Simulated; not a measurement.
**Ca2Zr2N: one candidate of a structure search**

Where does this trial cell of Ca2Zr2N go when cell and atoms are let free?

Program: an electronic-structure code. Level of theory: DFT PBE, scalar-relativistic, plane waves, PAW. These are calculated values, not measurements.

2 further runs of the same task are left out: 1 that didn't finish, 1 set aside as unsound or not needed.

**1. The starting structure**

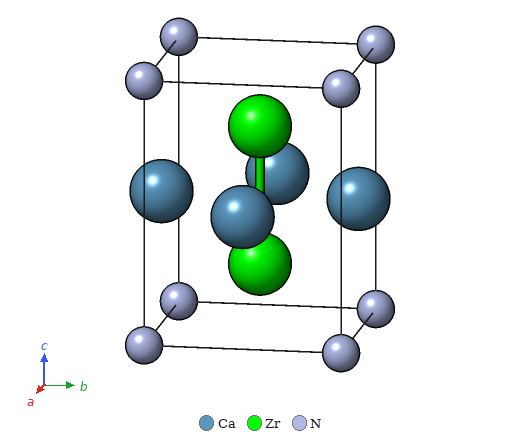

The starting structure, seen slightly off an axis (calcium blue, zirconium green, nitrogen light blue). Atoms on the faces are drawn again on the opposite ones.

As a file:

```xyz
5
Lattice="4.2087 0.0000 0.0000 0.0000 4.2087 0.0000 0.0000 0.0000 5.7089" Properties=species:S:1:pos:R:3 pbc="T T T"
Ca    0.0000    2.1043    2.8545
Ca    2.1043    0.0000    2.8545
Zr    2.1043    2.1043    1.3701
Zr    2.1043    2.1043    4.3388
N     0.0000    0.0000    0.0000
```

The cell is invented: species swapped into a database cell of CeMg2Si2 (P4/mmm, No. 123), with N on the Ce sites, Ca on the Mg sites and Zr on the Si sites. The dimensions are guesses.

**2. Probe: one point on a coarse mesh**

The input, input.yaml:

```yaml
crystal:
  lattice:
    - [4.20867192, 0.0, 0.0]
    - [0.0, 4.20867192, 0.0]
    - [0.0, 0.0, 5.70893954]
  atoms:
    - { symbol: Ca, position: [0.0, 0.5, 0.5] }
    - { symbol: Ca, position: [0.5, 0.0, 0.5] }
    - { symbol: Zr, position: [0.5, 0.5, 0.23999999] }
    - { symbol: Zr, position: [0.5, 0.5, 0.76000001] }
    - { symbol: "N", position: [0.0, 0.0, 0.0] }
basis:
  ecutwfc: 420
kpoints:
  mp_grid: { grid: [4, 4, 4] }
hamiltonian:
  xc: pbe
scf:
  occupations: { method: gaussian, width: 0.1 }
  lower_state_search: "off"
output:
  forces: true
  stress: true
  eigenvalues: true
```

Run with:

```bash
> dft run input.yaml --threads 1 --pin off --max-ram 2560MiB --backend cpu --events-out ev --progress --plain --runs-dir out
```

Log (excerpt; [...] marks lines left out):

```text
Warning: RAYON_NUM_THREADS=1 ignored (pool sized by the plan → 1); use --threads N
[...]
Pseudopotentials: kind: paw
Pseudopotential: Ca, paw, valence charge 10, recommended cutoff 420 eV (normal), Ca.paw
Pseudopotential: Zr, paw, valence charge 12, recommended cutoff 420 eV (normal), Zr.paw
Pseudopotential: N, paw, valence charge 5, recommended cutoff 420 eV (normal), N.paw
Functional definition: PBE
[...]
Crystal: 5 atoms, lattice volume = 101.122 Å³
Basis set: ecut = 420 eV, 1943 PW (Γ), exchange–correlation on 60×60×80 points (8 copies of the dense FFT grid, shifted against one another)
Bands: 30, of which v1, the nominal top of the filled ones, is band 25 counted from 1 (24 counted from 0)
Symmetry: 16 space group operations
[...]
SCF converged after 8 iterations
Free energy (F): -12371.699824 eV
[...]
E sigma→0 (E₀):  -12371.686908 eV
Entropy (-TS):   -0.025832 eV (-5.166 meV/atom)
Fermi energy:    11.187318 eV
[...]
--- Forces (eV/Å), atoms counted from 1 ---
  atom   1  Ca     0.00000000     0.00000000     0.00000000
  atom   2  Ca     0.00000000    -0.00000000     0.00000000
  atom   3  Zr     0.00000000     0.00000000    -4.79102733
  atom   4  Zr     0.00000000     0.00000000     4.79102733
  atom   5  N      0.00000000     0.00000000     0.00000000
[...]
--- Stress (GPa, compression-positive) ---
       19.381421       0.000000       0.000000
        0.000000      19.381421       0.000000
        0.000000       0.000000      10.620411
  P = ⅓ Tr σ = 16.4611 GPa (164.611 kbar)
--- Band table (eV; the first three rows and the last of 18) ---
[...]
```

Wall time 4 s (1 thread of Arm Neoverse V1, shared host); peak memory 0.36 GiB.

From the probe: pressure 16.5 GPa, largest force 4.79 eV/Å, gap on this mesh none (metal). A cheap, loose relaxation comes first.

**3. Rough relaxation on the coarse mesh**

Edit input.yaml of step 2 so:

```diff
@@ -24 +24,6 @@
   eigenvalues: true
+relax:
+  adjacent_minimum: "off"
+  f_tol: 0.04
+  max_steps: 70
+  cell: { stress_tol: 0.4 }
```

Run with:

```bash
> dft run input.yaml --threads 1 --pin off --max-ram 2560MiB --backend cpu --events-out ev --progress --plain --runs-dir out
```

Log:

```text
Warning: RAYON_NUM_THREADS=1 ignored (pool sized by the plan → 1); use --threads N
Engine: dft, aarch64-unknown-linux-gnu
[... 5 set-up lines as earlier in the session ...]
  parameter kappa = 0.804
  parameter beta = 0.06672455060314922
  exchange = pbe_x(kappa = kappa, mu = beta*pi^2/3)
  correlation = pbe_c(beta = beta)
Crystal: 5 atoms, lattice volume = 101.122 Å³
Basis set: ecut = 420 eV, 1943 PW (Γ), exchange–correlation on 60×60×80 points (8 copies of the dense FFT grid, shifted against one another)
Bands: 30, of which v1, the nominal top of the filled ones, is band 25 counted from 1 (24 counted from 0)
[... 1 set-up line as earlier in the session ...]
Space group: P4/mmm (ITA 123), of the structure as read, at distance tolerance 4.7e-5 Å
k-points: 18 of 64
Non-local potential: Ca, projectors of the file, l = 0: 3, l = 1: 2, l = 2: 2
Non-local potential: Zr, projectors of the file, l = 0: 3, l = 1: 2, l = 2: 2, l = 3: 2
Non-local potential: N, projectors of the file, l = 0: 2, l = 1: 2, l = 2: 1
PAW form: soft (Blöchl's): semilocal exchange-correlation on the pseudo side does not see the compensation charge
PAW one-centre angular grid: Ca, 110 points (default); XC on 64 Gauss nodes
PAW one-centre angular grid: Zr, 590 points (default); XC on 64 Gauss nodes
PAW one-centre angular grid: N, 110 points (default); XC on 64 Gauss nodes
Initial density: superposition of atomic densities (neutral atoms: chi_scale 0, normalization atom), corrected by the library's trained network
Initial wavefunctions: pseudopotential atomic-orbital guess
Functional: x = pbe(κ = 0.804, μ = 0.2195149727645171), c = pbe(β = 0.06672455060314922)
SCF iter   1: F=—  HF=-12371.801519 eV  |F-HF|=—  |Δ(HF+E_count)|=         —  Δρ=1.43e-2  dr2=5.95e-1  ethr=1.77e-3  ⟨swp⟩=6.1  Hψ=2475  notcnv=0
preconditioner: auto → Kerker (q_TF=auto, 2.418 Å⁻¹)  [metal: Δε(μ)=0.059 eV  Ē_g=3.706 eV  σ=0.100 eV  W_gap=0.31  n_scr=28 (ndim 8)  ℏωp=15.2 eV  f_vac=0.000  D(μ)=5.70/eV (n_scr^D=56)]
SCF iter   2: F=—  HF=-12371.716594 eV  |F-HF|=—  |Δ(HF+E_count)|=   8.49e-2  Δρ=6.62e-3  dr2=1.04e-1  ethr=1.21e-3  ⟨swp⟩=2.1  Hψ=827  notcnv=0  defer=3
SCF iter   3: F=—  HF=-12371.700848 eV  |F-HF|=—  |Δ(HF+E_count)|=   1.57e-2  Δρ=1.91e-3  dr2=7.91e-3  ethr=2.12e-4  ⟨swp⟩=2.0  Hψ=690  notcnv=0  defer=4
SCF iter   4: F=—  HF=-12371.699864 eV  |F-HF|=—  |Δ(HF+E_count)|=   9.84e-4  Δρ=6.07e-4  dr2=6.86e-4  ethr=1.61e-5  ⟨swp⟩=2.0  Hψ=639  notcnv=0  defer=4
SCF iter   5: F=—  HF=-12371.699819 eV  |F-HF|=—  |Δ(HF+E_count)|=   4.50e-5  Δρ=1.70e-4  dr2=5.85e-5  ethr=1.40e-6  ⟨swp⟩=2.0  Hψ=650  notcnv=0  defer=4
SCF iter   6: F=—  HF=-12371.699824 eV  |F-HF|=—  |Δ(HF+E_count)|=   5.28e-6  Δρ=4.62e-5  dr2=3.62e-6  ethr=1.19e-7  ⟨swp⟩=2.3  Hψ=674  notcnv=0  defer=4
SCF iter   7: F=—  HF=-12371.699824 eV  |F-HF|=—  |Δ(HF+E_count)|=   3.41e-8  Δρ=1.05e-5  dr2=1.41e-7  ethr=7.39e-9  ⟨swp⟩=2.2  Hψ=722  notcnv=0  defer=4
SCF iter   8: F=-12371.699824 eV  HF=-12371.699824 eV  |F-HF|=2.20e-9  |Δ(HF+E_count)|=   2.81e-8  Δρ=2.84e-6  dr2=1.06e-8  ethr=2.04e-10  ⟨swp⟩=6.2  Hψ=2030  notcnv=0
the search or the solves at the SCF's close seem to have found levels that the self-consistency loop had missed (the run counts 1). By its estimate they hold under 1e-12 electrons; where the run keeps them, the occupations were computed again with them
SCF 1 converged in 8 iterations: F = -12371.699824 eV  dr2 = 1.06e-8
relax step   1: F+E_penalty+E_count = -12371.69982422 eV  Δ(F+E_penalty+E_count) = +0.000e0 eV  max|allowed force component| = 4.791e0 eV/Å  Δτ_max = 0.0000 Å  P = +16.461 GPa  Ω = 101.122 Å³  (8 SCF iters, dr2 threshold 1.00e-7 eV, accepted)
[... from here on, the SCF cycles and remarks between the steps are left out ...]
relax step   2: F+E_penalty+E_count = -12373.99194506 eV  Δ(F+E_penalty+E_count) = -2.292e0 eV  max|allowed force component| = 3.590e0 eV/Å  Δτ_max = 0.1950 Å  P = +10.016 GPa  Ω = 108.009 Å³  energy of the carried Pulay correction = -4.175e-3 eV  (8 SCF iters, dr2 threshold 5.00e-7 eV, accepted)
relax step   3: F+E_penalty+E_count = -12374.60942679 eV  Δ(F+E_penalty+E_count) = -6.175e-1 eV  max|allowed force component| = 5.135e0 eV/Å  Δτ_max = 0.1950 Å  P = +13.020 GPa  Ω = 112.587 Å³  energy of the carried Pulay correction = -6.802e-3 eV  (8 SCF iters, dr2 threshold 5.00e-7 eV, accepted)
relax step   4: F+E_penalty+E_count = -12375.42103738 eV  Δ(F+E_penalty+E_count) = -8.116e-1 eV  max|allowed force component| = 1.585e0 eV/Å  Δτ_max = 0.0552 Å  P = +4.868 GPa  Ω = 119.980 Å³  energy of the carried Pulay correction = -1.082e-2 eV  (8 SCF iters, dr2 threshold 5.00e-7 eV, accepted)
relax step   5: F+E_penalty+E_count = -12375.90021912 eV  Δ(F+E_penalty+E_count) = -4.792e-1 eV  max|allowed force component| = 4.169e-1 eV/Å  Δτ_max = 0.0574 Å  P = +2.844 GPa  Ω = 125.785 Å³  energy of the carried Pulay correction = -1.379e-2 eV  (7 SCF iters, dr2 threshold 5.00e-7 eV, accepted)
relax step   6: F+E_penalty+E_count = -12376.27770793 eV  Δ(F+E_penalty+E_count) = -3.775e-1 eV  max|allowed force component| = 2.815e-1 eV/Å  Δτ_max = 0.0445 Å  P = +1.490 GPa  Ω = 129.161 Å³  energy of the carried Pulay correction = -1.545e-2 eV  (6 SCF iters, dr2 threshold 5.00e-7 eV, accepted)
relax step   7: F+E_penalty+E_count = -12376.68676014 eV  Δ(F+E_penalty+E_count) = -4.091e-1 eV  max|allowed force component| = 5.440e-1 eV/Å  Δτ_max = 0.0375 Å  P = +0.603 GPa  Ω = 128.857 Å³  energy of the carried Pulay correction = -1.530e-2 eV  (6 SCF iters, dr2 threshold 5.00e-7 eV, accepted)
relax step   8: F+E_penalty+E_count = -12377.09599109 eV  Δ(F+E_penalty+E_count) = -4.092e-1 eV  max|allowed force component| = 2.609e-1 eV/Å  Δτ_max = 0.0231 Å  P = -0.298 GPa  Ω = 126.141 Å³  energy of the carried Pulay correction = -1.396e-2 eV  (7 SCF iters, dr2 threshold 5.00e-7 eV, accepted)
relax step   9: F+E_penalty+E_count = -12377.45194328 eV  Δ(F+E_penalty+E_count) = -3.560e-1 eV  max|allowed force component| = 4.353e-1 eV/Å  Δτ_max = 0.0256 Å  P = -0.026 GPa  Ω = 119.419 Å³  energy of the carried Pulay correction = -1.052e-2 eV  (7 SCF iters, dr2 threshold 5.00e-7 eV, accepted)
relax step  10: F+E_penalty+E_count = -12377.62424984 eV  Δ(F+E_penalty+E_count) = -1.723e-1 eV  max|allowed force component| = 1.548e-1 eV/Å  Δτ_max = 0.0035 Å  P = -1.010 GPa  Ω = 113.350 Å³  energy of the carried Pulay correction = -7.229e-3 eV  (8 SCF iters, dr2 threshold 5.00e-7 eV, accepted)
relax step  11: F+E_penalty+E_count = -12377.63284725 eV  Δ(F+E_penalty+E_count) = -8.597e-3 eV  max|allowed force component| = 3.578e-1 eV/Å  Δτ_max = 0.0148 Å  P = +0.033 GPa  Ω = 109.707 Å³  energy of the carried Pulay correction = -5.163e-3 eV  (6 SCF iters, dr2 threshold 5.00e-7 eV, accepted)
relax step  12: F+E_penalty+E_count = -12377.63947443 eV  Δ(F+E_penalty+E_count) = -6.627e-3 eV  max|allowed force component| = 3.840e-2 eV/Å  Δτ_max = 0.0127 Å  P = +0.130 GPa  Ω = 109.635 Å³  energy of the carried Pulay correction = -5.121e-3 eV  (6 SCF iters, dr2 threshold 5.00e-7 eV, accepted)
relax step  13: F+E_penalty+E_count = -12377.64020132 eV  Δ(F+E_penalty+E_count) = -7.269e-4 eV  max|allowed force component| = 2.324e-2 eV/Å  Δτ_max = 0.0029 Å  P = -0.069 GPa  Ω = 109.169 Å³  energy of the carried Pulay correction = -4.852e-3 eV  (6 SCF iters, dr2 threshold 5.00e-7 eV, accepted)
relax step  14: F+E_penalty+E_count = -12378.07779551 eV  Δ(F+E_penalty+E_count) = -4.376e-1 eV  max|allowed force component| = 4.540e-2 eV/Å  Δτ_max = 0.0000 Å  P = +3.170 GPa  Ω = 109.169 Å³  stress off target by 9.02e0 GPa  SCF on the basis re-selected at this cell (its energy is not comparable with the rows above)  (8 SCF iters)
relax step  15: F+E_penalty+E_count = -12378.24654563 eV  Δ(F+E_penalty+E_count) = -1.688e-1 eV  max|allowed force component| = 2.724e-1 eV/Å  Δτ_max = 0.0037 Å  P = +1.346 GPa  Ω = 109.783 Å³  energy of the carried Pulay correction = -5.667e-4 eV  (7 SCF iters, dr2 threshold 5.00e-7 eV, accepted)
relax step  16: F+E_penalty+E_count = -12378.51728555 eV  Δ(F+E_penalty+E_count) = -2.707e-1 eV  max|allowed force component| = 8.262e-1 eV/Å  Δτ_max = 0.0210 Å  P = +0.637 GPa  Ω = 105.784 Å³  energy of the carried Pulay correction = +1.307e-3 eV  (8 SCF iters, dr2 threshold 5.00e-7 eV, accepted)
relax step  17: F+E_penalty+E_count = -12378.77372622 eV  Δ(F+E_penalty+E_count) = -2.564e-1 eV  max|allowed force component| = 6.302e-1 eV/Å  Δτ_max = 0.0468 Å  P = +1.100 GPa  Ω = 98.200 Å³  energy of the carried Pulay correction = +3.723e-3 eV  (8 SCF iters, dr2 threshold 5.00e-7 eV, accepted)
relax step  18: F+E_penalty+E_count = -12378.79243737 eV  Δ(F+E_penalty+E_count) = -1.871e-2 eV  max|allowed force component| = 4.690e-1 eV/Å  Δτ_max = 0.0382 Å  P = +0.589 GPa  Ω = 99.658 Å³  energy of the carried Pulay correction = +3.248e-3 eV  (8 SCF iters, dr2 threshold 5.00e-7 eV, accepted)
relax step  19: F+E_penalty+E_count = -12378.80326967 eV  Δ(F+E_penalty+E_count) = -1.083e-2 eV  max|allowed force component| = 9.006e-3 eV/Å  Δτ_max = 0.0148 Å  P = +0.001 GPa  Ω = 100.534 Å³  energy of the carried Pulay correction = +3.000e-3 eV  (7 SCF iters, dr2 threshold 5.00e-7 eV, accepted)
relax step  20: F+E_penalty+E_count = -12378.81150173 eV  Δ(F+E_penalty+E_count) = -8.232e-3 eV  max|allowed force component| = 7.293e-3 eV/Å  Δτ_max = 0.0000 Å  P = +0.123 GPa  Ω = 100.534 Å³  stress off target by 5.65e-1 GPa  SCF on the basis re-selected at this cell (its energy is not comparable with the rows above)  (6 SCF iters)
relax step  21: F+E_penalty+E_count = -12378.81189068 eV  Δ(F+E_penalty+E_count) = -3.889e-4 eV  max|allowed force component| = 2.500e-2 eV/Å  Δτ_max = 0.0008 Å  P = +0.041 GPa  Ω = 100.409 Å³  energy of the carried Pulay correction = +5.750e-5 eV  (6 SCF iters, dr2 threshold 5.00e-7 eV, accepted)
relax step  22: F+E_penalty+E_count = -12378.81183119 eV  Δ(F+E_penalty+E_count) = +5.949e-5 eV  max|allowed force component| = 2.504e-2 eV/Å  Δτ_max = 0.0000 Å  P = +0.041 GPa  Ω = 100.409 Å³  stress off target by 1.90e-1 GPa  SCF on the basis re-selected at this cell (its energy is not comparable with the rows above)  (7 SCF iters)
basis re-selected at this cell: Δ(F+E_penalty+E_count) = +5.949e-5 eV, ΔP = -0.000 GPa vs the last step (what re-selecting the basis moved, of the pressure what is left beyond the Pulay correction that the steps carried, after the strain that the cell walked since its last selection, with what the two solves' SCF thresholds leave and, on support functions, any second-order correction that the steps lacked; it is no measure of the basis error at this ecutwfc). This SCF's stress stands 1.90e-1 GPa from its target on what of the cell is left free (relax.cell.stress_tol is 4.00e-1 GPa) and its largest allowed force component is 2.50e-2 eV/Å (relax.f_tol is 4.00e-2 eV/Å): within both
SCF converged after 7 iterations
Free energy (F): -12378.811831 eV
Harris-Foulkes:  -12378.811831 eV  (|F-HF|=7.89e-10)
Internal energy: -12378.792301 eV  (E = F + TS)
E sigma→0 (E₀):  -12378.802066 eV
Entropy (-TS):   -0.019530 eV (-3.906 meV/atom)
Fermi energy:    11.506046 eV
--- Per-component energies (eV) ---
  E_band       = -444.324203
  E_kinetic    = 1358.497501
  E_local      = -2983.776623  (includes V_loc(G=0)·N_el)
  E_nonlocal   = 336.723119
  E_hartree    = 977.188618
  E_xc         = -658.355633
  E_vxc        = -801.547729  (∫ρ·V_xc dr)
  E_paw        = -7751.910729  (= ΣΔE_a)
  E_vpaw       = -308.598201  (= ΣTr[D̂ρ^β])
  E_aug_tail   = 0.000122  (compensation charges beyond the density's cutoff)
  E_ewald      = -3657.158674
  E_smearing   = -0.019530  (= −TS)
  E_closure    = 0.000000  (closes the sum)
  Σ components = -12378.811831   (vs F -12378.811831, Δ=0.00e0)
--- Forces (eV/Å), atoms counted from 1 ---
  atom   1  Ca     0.00000000     0.00000000    -0.00000000
  atom   2  Ca    -0.00000000    -0.00000000     0.00000000
  atom   3  Zr    -0.00000000     0.00000000    -0.02503645
  atom   4  Zr     0.00000000     0.00000000     0.02503645
  atom   5  N     -0.00000000     0.00000000     0.00000000
  max |Σ_I F_I| component: 4.26e-29 eV/Å
--- Stress (GPa, compression-positive) ---
        0.156090      -0.000000      -0.000000
       -0.000000       0.156090      -0.000000
       -0.000000      -0.000000      -0.189780
  P = ⅓ Tr σ = 0.0408 GPa (0.408 kbar)
--- Band table (eV; the first three rows and the last of 18) ---
  k-point 0: bands = ["-37.9884", "-37.8510", "-30.2396", "-28.4208", "-16.3899", "-15.8294", "-15.8294", "-15.7147", "-15.7147", "-15.4287", "-12.1845", "-12.1845", "-10.8063", "-9.4784", "-8.8637", "-8.8637", "-1.8671", "7.2656", "8.0887", "8.4692", "9.4764", "9.4764", "10.1952", "10.5907", "11.0663", "11.2022", "11.4962", "11.5054", "13.0352", "13.0352"]
[... 3 lines left out ...]
--- Relaxed structure (19 steps of the walk, 19 accepted, 3 SCFs on fresh bases) ---
  F+E_penalty+E_count = -12378.81183119 eV   max|allowed force component| = 2.504e-2 eV/Å   (the final SCF, on the basis selected at the relaxed cell)
  cell:  # Å, volume = 100.4093 Å³
    - [3.377599255515324, -4.349543753060761e-34, 0.0]
    - [-4.349543753060761e-34, 3.377599255515324, 0.0]
    - [0.0, 0.0, 8.80152121678048]
  atoms:
    - { symbol: Ca, position: [-2.157380431983751e-34, 0.49999999999999994, 0.5] }
    - { symbol: Ca, position: [0.49999999999999994, -2.175479261111131e-34, 0.5] }
    - { symbol: Zr, position: [0.49999999999999994, 0.49999999999999994, 0.15492791517153737] }
    - { symbol: Zr, position: [0.49999999999999994, 0.49999999999999994, 0.8450720848284625] }
    - { symbol: N, position: [-2.981435763116826e-34, -3.5464767396269454e-35, -6.077217892473273e-20] }
```

Wall time 80 s (1 thread of Arm Neoverse V1, shared host); peak memory 0.38 GiB.

Step by step:

```csv
step,energy from step 1 (eV/cell),largest force component (eV/Å),pressure (GPa),volume (Å³)
1,0.0000,4.7910,16.46,101.12
2,-2.2921,3.5902,10.02,108.01
3,-2.9096,5.1349,13.02,112.59
4,-3.7212,1.5853,4.87,119.98
5,-4.2004,0.4169,2.84,125.79
6,-4.5779,0.2815,1.49,129.16
7,-4.9869,0.5440,0.60,128.86
8,-5.3962,0.2609,-0.30,126.14
9,-5.7521,0.4353,-0.03,119.42
10,-5.9244,0.1548,-1.01,113.35
11,-5.9330,0.3578,0.03,109.71
12,-5.9397,0.0384,0.13,109.64
13,-5.9404,0.0232,-0.07,109.17
14,-6.3780,0.0454,3.17,109.17
15,-6.5467,0.2724,1.35,109.78
16,-6.8175,0.8262,0.64,105.78
17,-7.0739,0.6302,1.10,98.20
18,-7.0926,0.4690,0.59,99.66
19,-7.1034,0.0090,0.00,100.53
20,-7.1117,0.0073,0.12,100.53
21,-7.1121,0.0250,0.04,100.41
22,-7.1120,0.0250,0.04,100.41
```

Step 1 is the start. Steps 14, 20, 22 each repeat the geometry before them on a plane-wave basis chosen anew, so the energy can jump there without any move.

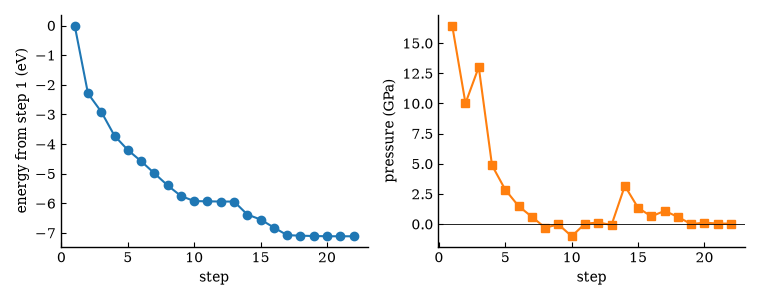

Energy and pressure along the relaxation.

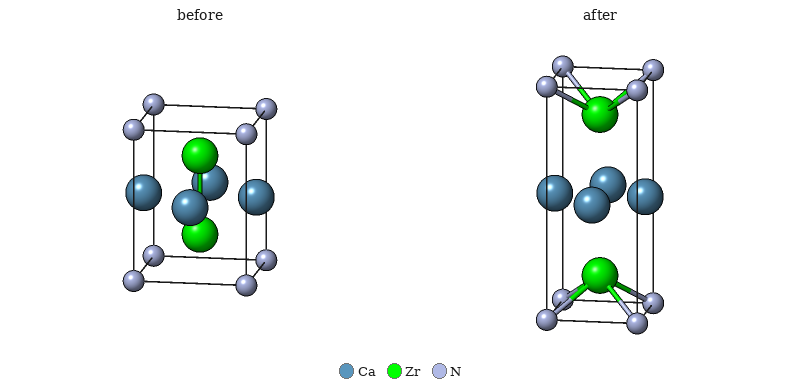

Before and after, at one scale.

|  | before | after | change |
| --- | --- | --- | --- |
| a (Å) | 4.209 | 3.378 | -19.7 % |
| b (Å) | 4.209 | 3.378 | -19.7 % |
| c (Å) | 5.709 | 8.802 | +54.2 % |
| volume (Å³/atom) | 20.22 | 20.08 | -0.7 % |
| shortest distance (Å) | 2.575 | 2.388 | -7.3 % |
| space group (0.01 Å) | P4/mmm | P4/mmm | same |

The run keeps the 16 symmetry operations of the start, so it could not have lowered the symmetry.

**4. Another rough relaxation**

The end of the coarse run is made exact in the group found at a tolerance of 0.06 Å and reduced to its primitive cell.

The input, input.yaml:

```yaml
crystal:
  lattice:
    - [3.3775992555, 0.0, 0.0]
    - [0.0, 3.3775992555, 0.0]
    - [0.0, 0.0, 8.8015212168]
  atoms:
    - { symbol: Ca, position: [0.0, 0.5, 0.5] }
    - { symbol: Ca, position: [0.5, 0.0, 0.5] }
    - { symbol: Zr, position: [0.5, 0.5, 0.1549279152] }
    - { symbol: Zr, position: [0.5, 0.5, 0.8450720848] }
    - { symbol: "N", position: [0.0, 0.0, 0.0] }
basis:
  ecutwfc: 420
kpoints:
  mp_grid: { grid: [6, 6, 2] }
hamiltonian:
  xc: pbe
scf:
  occupations: { method: gaussian, width: 0.1 }
  lower_state_search: "off"
output:
  forces: true
  stress: true
  eigenvalues: true
relax:
  adjacent_minimum: "off"
  f_tol: 0.04
  max_steps: 70
  cell: { stress_tol: 0.4 }
```

Run with:

```bash
> dft run input.yaml --threads 1 --pin off --max-ram 2560MiB --backend cpu --events-out ev --progress --plain --runs-dir out
```

Log (excerpt; [...] marks lines left out):

```text
Warning: RAYON_NUM_THREADS=1 ignored (pool sized by the plan → 1); use --threads N
[...]
[... 5 set-up lines as earlier in the session ...]
[...]
Crystal: 5 atoms, lattice volume = 100.409 Å³
[...]
  cell:  # Å, volume = 100.6232 Å³
    - [3.382072267129984, -6.99778534737695e-35, 0.0]
    - [-3.498892673688475e-35, 3.382072267129984, 0.0]
    - [0.0, 0.0, 8.796953036568787]
  atoms:
    - { symbol: Ca, position: [-7.12758456043556e-36, 0.5, 0.49999999999999994] }
    - { symbol: Ca, position: [0.5, -1.6928013331034444e-36, 0.49999999999999994] }
    - { symbol: Zr, position: [0.5, 0.5, 0.15336603398847531] }
    - { symbol: Zr, position: [0.5, 0.5, 0.8466339660115245] }
    - { symbol: N, position: [1.0691376840653343e-35, 2.7619390171687804e-36, 0.0] }
```

Run time: 15 s. Hardware: 1 thread of Arm Neoverse V1, shared host; peak memory 0.38 GiB.

Step by step:

| step | E - E(step 1) (eV/cell) | largest force component (eV/Å) | pressure (GPa) | volume (Å³) |
| --- | --- | --- | --- | --- |
| 1 | 0.0000 | 0.2878 | 0.19 | 100.41 |
| 2 | 0.0855 | 1.2700 | -0.14 | 102.74 |
| 3 | -0.0049 | 0.0098 | 0.24 | 100.62 |
| 4 | -0.0050 | 0.0098 | 0.24 | 100.62 |

Step 1 is the start. Step 4 repeats the geometry before it on a plane-wave basis chosen anew for that cell, so its energy need not be comparable with the rows above. Step 2 was tried and not accepted.

|  | before | after | change |
| --- | --- | --- | --- |
| a (Å) | 3.378 | 3.382 | +0.1 % |
| b (Å) | 3.378 | 3.382 | +0.1 % |
| c (Å) | 8.802 | 8.797 | -0.1 % |
| volume (Å³/atom) | 20.08 | 20.12 | +0.2 % |
| shortest distance (Å) | 2.388 | 2.391 | +0.1 % |
| space group (0.01 Å) | P4/mmm | P4/mmm | same |

The run keeps the 16 symmetry operations of the start, so it could not have lowered the symmetry.

(Part 1 of 3 ends here.)
